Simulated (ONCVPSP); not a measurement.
# An ONCV potential for Sr, from input to tests

Task: generate the file, and judge it by its errors in other configurations, its logarithmic derivatives, its ghosts and its cutoff.

Method: ONCVPSP 4.0.1, LDA (Perdew-Wang 92), scalar-relativistic.

## Step 1: Settings

The settings as typed:

| Property | Result |
| --- | --- |
| element | strontium (Sr, Z = 38) |
| type | optimised norm-conserving Vanderbilt (ONCV) |
| frozen core | [Ar] 3d10 |
| valence charge | 10 |
| reference configuration | 4s2 4p6 5s2 |
| partial waves | 4s+5s: rc 2.20 bohr, ncon 4, nbas 8, qcut 7.2 1/bohr, 2 projectors; 4p: rc 1.60 bohr, ncon 4, nbas 8, qcut 5.2 1/bohr, 2 projectors, debl 1.2 Ha; d scattering state at 0.42 Ha: rc 1.60 bohr, ncon 5, nbas 10, qcut 6.4 1/bohr, local |
| local potential | the d channel |
| core correction | Teter function, fcfact 4.75, rcfact 1.4 |

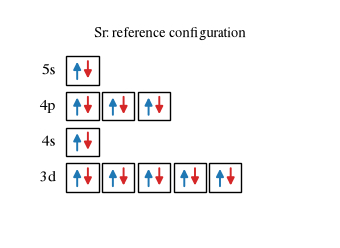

The outer shells as boxes. The arrows follow Hund's rule for the drawing; the calculation itself is spin-unpolarised.

An earlier all-electron run gives the scale for the radii.

All-electron outer shells of the reference configuration (LDA (PZ), scalar-relativistic, ld1.x):

```csv
shell,level (eV),outermost node (bohr),outermost maximum (bohr)
4s,-40.91,0.59,1.19
4p,-22.85,0.61,1.32
5s,-3.64,1.65,3.62
4d,-1.41,0.65,2.14
5p,-1.32,1.96,4.83
```

## Step 2: Generating the potential

Contents of Sr.dat:

```
# ATOM AND REFERENCE CONFIGURATION
# atsym  z   nc   nv     iexc    psfile
  Sr 38.00    6    3  -001012      upf
#
#   n    l    f
    1    0    2.00
    2    0    2.00
    2    1    6.00
    3    0    2.00
    3    1    6.00
    3    2   10.00
    4    0    2.00
    4    1    6.00
    5    0    2.00
#
# PSEUDOPOTENTIAL AND OPTIMIZATION
# lmax
    2
#
#   l,   rc,      ep,       ncon, nbas, qcut
    0    2.20    0.00    4    8    7.20
    1    1.60    0.00    4    8    5.20
    2    1.60    0.42    5   10    6.40
#
# LOCAL POTENTIAL
# lloc, lpopt,  rc(5),   dvloc0
    2    5    1.60    0.00
#
# VANDERBILT-KLEINMAN-BYLANDER PROJECTORs
# l, nproj, debl
    0    2    3.20
    1    2    1.20
    2    0    2.30
#
# MODEL CORE CHARGE
# icmod, fcfact, rcfact
    3    4.75    1.40
#
# LOG DERIVATIVE ANALYSIS
# epsh1, epsh2, depsh
   -3.00    5.00    0.02
#
# OUTPUT GRID
# rlmax, drl
    6.00    0.01
#
# TEST CONFIGURATIONS
# ncnf
    4
# nvcnf
#   n    l    f
    3
    4    0    2.00
    4    1    6.00
    5    0    1.00
#
    3
    4    0    2.00
    4    1    6.00
    5    0    0.00
#
    3
    4    0    2.00
    4    1    6.00
    5    0    1.50
#
    4
    4    0    2.00
    4    1    6.00
    5    0    0.00
    4    2    1.00
#
```

Started as:

```console
$ oncvpsp.x < Sr.dat > Sr.out
```

Output in Sr.out (without the consistency checks and plot data):

```text
ONCVPSP  (Optimized Norm-Conservinng Vanderbilt PSeudopotential)
scalar-relativistic version 4.0.1

#   n    l    f        energy (Ha)
    1    0    2.00    -5.8478834E+02
    2    0    2.00    -7.9200115E+01
    2    1    6.00    -7.0434750E+01
    3    0    2.00    -1.2226513E+01
    3    1    6.00    -9.3983929E+00
    3    2   10.00    -4.7123325E+00
    4    0    2.00    -1.5037329E+00
    4    1    6.00    -8.4008741E-01
    5    0    2.00    -1.3381919E-01

Reference configufation results
  iterations    19
  all-electron total energy (Ha)   -3.17581598D+03

Begin loop to  construct optimized pseudo wave functions
and semi-local pseudopoentials for all angular momenta

Calculating optimized projector #   1

 for l=   0

    Fraction of norm inside rc  0.944820
    Optimizing pswf for qcut=   7.19 a_B^-1,  ecut=  25.88 Ha
    Residual kinetic energy error=  9.65D-09 Ha

    Energy error per electron        Cutoff
         Ha          eV             Ha
         0.01000     0.27211        9.63
         0.00100     0.02721       13.50
         0.00010     0.00272       16.57
         0.00001     0.00027       19.16

Calculating optimized projector #   2

 for l=   0

    Fraction of norm inside rc  0.055368
    Optimizing pswf for qcut=   7.19 a_B^-1,  ecut=  25.88 Ha
    Residual kinetic energy error=  2.87D-09 Ha

    Energy error per electron        Cutoff
         Ha          eV             Ha
         0.01000     0.27211        5.80
         0.00100     0.02721       11.40
         0.00010     0.00272       15.30
         0.00001     0.00027       18.42

   Wellstate for l =  1  n =  5
     eigenvalue =   0.3599
     asymptotic potential =   0.8599
     half-point radius =  3.8611

Calculating optimized projector #   1

 for l=   1

    Fraction of norm inside rc  0.580409
    Optimizing pswf for qcut=   5.21 a_B^-1,  ecut=  13.59 Ha
    Residual kinetic energy error=  1.16D-03 Ha

    Energy error per electron        Cutoff
         Ha          eV             Ha
         0.01000     0.27211        5.60
         0.00100     0.02721       14.30
         0.00010     0.00272       69.65
         0.00001     0.00027       83.16

Calculating optimized projector #   2

 for l=   1

    Fraction of norm inside rc  0.117538
    Optimizing pswf for qcut=   5.21 a_B^-1,  ecut=  13.59 Ha
    Residual kinetic energy error=  6.40D-04 Ha

    Energy error per electron        Cutoff
         Ha          eV             Ha
         0.01000     0.27211        5.31
         0.00100     0.02721       12.06
         0.00010     0.00272       26.83
         0.00001     0.00027       69.09

WARNING wellstate: moderately localized bound state found for n= 4 l=  2
WARNING scattering state with energy  0.05000000
WARNING will be used for the first projector

   Wellstate for l =  2  n =  4
     eigenvalue =   0.0500
     asymptotic potential =   0.5500
     half-point radius =  3.5643

Calculating optimized projector #   1

 for l=   2

    Fraction of norm inside rc  0.253096
    Optimizing pswf for qcut=   6.41 a_B^-1,  ecut=  20.56 Ha
    Residual kinetic energy error=  1.09D-04 Ha

    Energy error per electron        Cutoff
         Ha          eV             Ha
         0.01000     0.27211        9.16
         0.00100     0.02721       14.35
         0.00010     0.00272       20.96
         0.00001     0.00027      128.71

Construct Vanderbilt / Kleinmman-Bylander projectors

B matrix Hermiticity error, ll=   0
   1   2    7.7553E-05

  Orthonormal projector coefficients  7.2377E+00  1.3622E+00

B matrix Hermiticity error, ll=   1
   1   2    1.0582E-04

  Orthonormal projector coefficients -5.7596E+00  2.7791E+00

Model core correction analysis
  based on d2Exc/dn_idn_j

d2excae - all-electron derivatives

   -2.991875D-02   -2.658181D-02   -2.268313D-03
   -2.658195D-02   -2.574662D-02   -3.612519D-03
   -2.268225D-03   -3.611945D-03   -2.494151D-02

d2excps - pseudofunction derivatives with no core correction

   -3.894486D-02   -3.201976D-02   -3.054925D-03
   -3.202060D-02   -2.974210D-02   -4.040546D-03
   -3.055031D-03   -4.040010D-03   -2.500939D-02

rms 2nd derivative error    4.192502E-03

rmatch, rhocmatch    0.9324    5.1111

Teter function model core charge with specified parameters

d2excps - pseudofunction derivatives with core correction

   -2.886526D-02   -2.590025D-02   -2.285081D-03
   -2.590021D-02   -2.567130D-02   -3.603660D-03
   -2.284973D-03   -3.603079D-03   -2.494634D-02

rms 2nd derivative error    4.767412E-04

Pseudoatom total energy  -31.139239

Diagnostic tests using Vanderbilt-Kleinman-Bylander pseudopotentials
  1 or more projectors used as specified by nproj input data

   l    rcore       rmatch      e in        delta e   norm test  slope test

   0   2.2066103   2.2736077  -1.5037329   0.0000015   1.0000792   1.0000750
   0   2.2066103   2.2736077  -0.1338192   0.0000012   1.0000226   1.0000176

   1   1.6070621   1.6558560  -0.8400874  -0.0000096   1.0000912   1.0001040
   1   1.6070621   1.6558560   0.3599126  -0.0000126   1.0001678   1.0001678

   2   1.6070621   1.6558560   0.0500000   0.0000050   1.0000013   1.0000013

 Testing for bound ghosts
   n   l    E NL Schr. Eq   E Basis Diag.   E Cutoff

   1   0       -1.503731       -1.503262     54.27
   2   0       -0.133818       -0.098506     54.27

   2   1       -0.840097       -0.839092    116.93

 Testing for highly-localized positive-energy ghosts
       l    <radius>/rc     E Basis Diag.   E Cutoff

Test configuration 0

   n   l     f        eae           eps        diff
   1   0  2.0000 -584.78834043
   2   0  2.0000  -79.20011505
   2   1  6.0000  -70.43474962
   3   0  2.0000  -12.22651261
   3   1  6.0000   -9.39839293
   3   2 10.0000   -4.71233249
   4   0  2.0000   -1.50373293   -1.50373148    1.46D-06
   4   1  6.0000   -0.84008741   -0.84009698   -9.57D-06
   5   0  2.0000   -0.13381919   -0.13381799    1.19D-06

    Total energies and differences
      AE_ref= -3.17581598D+03  AE_tst= -3.17581598D+03  dif=  0.00D+00
      PS_ref= -3.11392391D+01  PS_tst= -3.11392391D+01  dif= -2.49D-14
      PSP excitation error=  2.49D-14

Test configuration 1

   n   l     f        eae           eps        diff
   1   0  2.0000 -585.02765293
   2   0  2.0000  -79.43902552
   2   1  6.0000  -70.67367173
   3   0  2.0000  -12.46498814
   3   1  6.0000   -9.63684044
   3   2 10.0000   -4.95074170
   4   0  2.0000   -1.73925775   -1.73946237   -2.05D-04
   4   1  6.0000   -1.07384072   -1.07388910   -4.84D-05
   5   0  1.0000   -0.31539659   -0.31540936   -1.28D-05

    Total energies and differences
      AE_ref= -3.17581598D+03  AE_tst= -3.17559333D+03  dif=  2.23D-01
      PS_ref= -3.11392391D+01  PS_tst= -3.09165654D+01  dif=  2.23D-01
      PSP excitation error= -1.90D-05

Test configuration 2

   n   l     f        eae           eps        diff
   1   0  2.0000 -585.31163516
   2   0  2.0000  -79.72224872
   2   1  6.0000  -70.95691401
   3   0  2.0000  -12.74738108
   3   1  6.0000   -9.91918014
   3   2 10.0000   -5.23301236
   4   0  2.0000   -2.01607333   -2.01668880   -6.15D-04
   4   1  6.0000   -1.34709077   -1.34723879   -1.48D-04

    Total energies and differences
      AE_ref= -3.17581598D+03  AE_tst= -3.17518260D+03  dif=  6.33D-01
      PS_ref= -3.11392391D+01  PS_tst= -3.05057773D+01  dif=  6.33D-01
      PSP excitation error= -8.10D-05

Test configuration 3

   n   l     f        eae           eps        diff
   1   0  2.0000 -584.90166660
   2   0  2.0000  -79.31328733
   2   1  6.0000  -70.54792584
   3   0  2.0000  -12.33951810
   3   1  6.0000   -9.51138743
   3   2 10.0000   -4.82531196
   4   0  2.0000   -1.61558908   -1.61566734   -7.83D-05
   4   1  6.0000   -0.95124181   -0.95126510   -2.33D-05
   5   0  1.5000   -0.22169770   -0.22170025   -2.56D-06

    Total energies and differences
      AE_ref= -3.17581598D+03  AE_tst= -3.17572740D+03  dif=  8.86D-02
      PS_ref= -3.11392391D+01  PS_tst= -3.10506518D+01  dif=  8.86D-02
      PSP excitation error= -6.20D-06

Test configuration 4

   n   l     f        eae           eps        diff
   1   0  2.0000 -584.95534641
   2   0  2.0000  -79.36039960
   2   1  6.0000  -70.59559492
   3   0  2.0000  -12.38742131
   3   1  6.0000   -9.55923474
   3   2 10.0000   -4.87263576
   4   0  2.0000   -1.66451375   -1.66570927   -1.20D-03
   4   1  6.0000   -1.00377266   -1.00417673   -4.04D-04
   4   2  1.0000   -0.21111200   -0.21105775    5.43D-05

    Total energies and differences
      AE_ref= -3.17581598D+03  AE_tst= -3.17552730D+03  dif=  2.89D-01
      PS_ref= -3.11392391D+01  PS_tst= -3.08503514D+01  dif=  2.89D-01
      PSP excitation error= -2.11D-04
```

Run time: 5.7 s. Hardware: 1 thread, shared host.

The projector energies used in the d channel were 0.050 Ha; the program set a typed value aside.

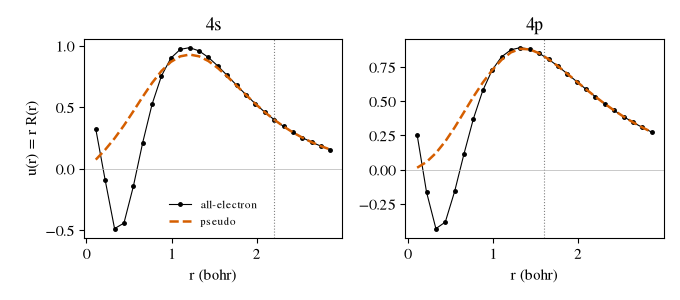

All-electron and pseudo partial waves (4s, 4p), with the matching radii dotted. The curves join 26 sampled radii, too few to resolve the innermost nodes.

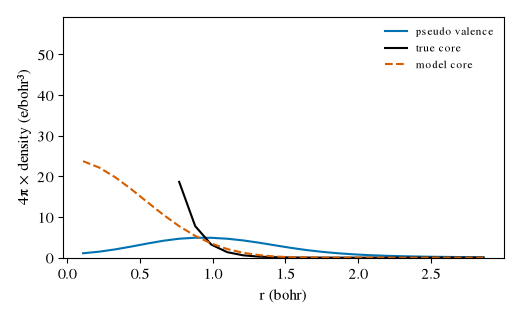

Valence density, true core and model core. The true core is left out near the nucleus, where the program caps it.

## Step 3: Transferability, from the output's test configurations

Energies count from the reference configuration 4s2 4p6 5s2; the error is all-electron less pseudo.

```csv
valence configuration,charge,ΔE all-electron (eV),error AE − PS (meV)
4s2 4p6 5s1,+1,6.059,-0.5
4s2 4p6 5s0,+2,17.235,-2.2
4s2 4p6 5s1.5,+0.5,2.410,-0.2
4s2 4p6 4d1 5s0,+1,7.855,-5.7
```

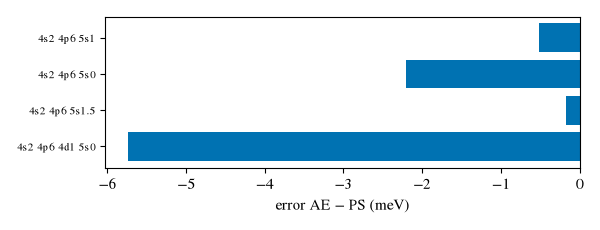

Error of the potential in each test configuration.

## Step 4: Logarithmic derivatives

Taken from the files of the generation run. The phase is arctan(r·R′/R) of the radial function R, unwrapped, with energies in Ha. A pole is an energy at which the radial function vanishes at the test radius. The pseudo phase is shifted by a multiple of π to meet the all-electron one at the reference energy. Levels narrower than the energy grid can be missing from the poles. The last column is the largest difference on the grid between −0.5 and +0.5 Ha.

| channel | radius (bohr) | reference (Ha) | poles AE | poles PS | window around the reference with phases within 0.05 rad (Ha) | largest difference near zero (rad) |
| --- | --- | --- | --- | --- | --- | --- |
| s | 2.23 | -0.13 | -1.27, 3.58 | -1.27, 3.57 | the whole range | 0.000 |
| p | 1.63 | -0.84 | 1.07 | 1.07 | below 3.9 | 0.000 |
| d | 1.63 | 0.05 | 2.85 | 2.75 | below 4.7 | 0.002 |

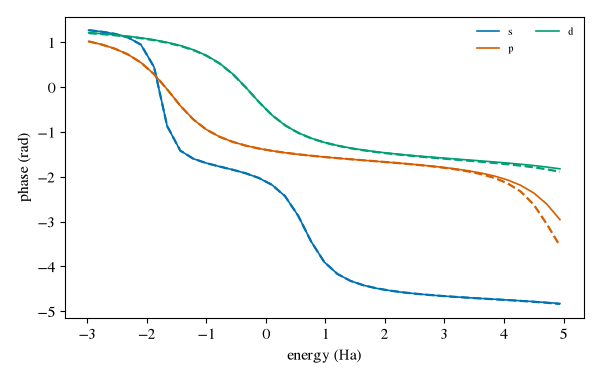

Phases by channel: all-electron solid, pseudo dashed.

## Step 5: Convergence and ghost test

From the same output: the cutoffs (Ha) at which the residual kinetic energy of the hardest occupied pseudo-wave falls to 1 and 0.1 mHa per electron are 14 Ha and 70 Ha.

The program's own ghost test: no bound ghost flagged; no localised positive-energy state flagged.

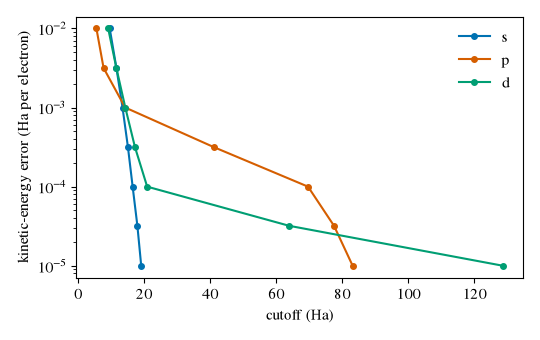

Convergence profile of the first projector's wave in each channel.

## Step 6: Summary of results

```
                                                quantity                          value
  cutoffs for 1 and 0.1 mHa per electron, occupied waves                14 Ha and 70 Ha
                                            bound ghosts                     none found
                                          GHOST(+) flags             none at low energy
                            largest test error (AE − PS)  -5.7 meV, for 4s2 4p6 4d1 5s0
largest phase difference near zero energy, channels read                      0.002 rad
 rms error of d²Exc/dn², without and with the model core              4.19 and 0.48 mHa
                 projector energies reset by the program                    d: 0.050 Ha
```

The worst unpolarised test, 4s2 4p6 4d1 5s0, is off by 5.7 meV on 7.9 eV; by total energies transferability rates as good. It counts as soft on the atom at that tolerance, with 14 Ha needed at the looser tolerance. The tighter tolerance needs 70 Ha, and converged work needs a cutoff nearer that. It is free of bound ghosts as far as tested. Near zero energy the phases of the channels with partial waves agree within 0.002 rad.
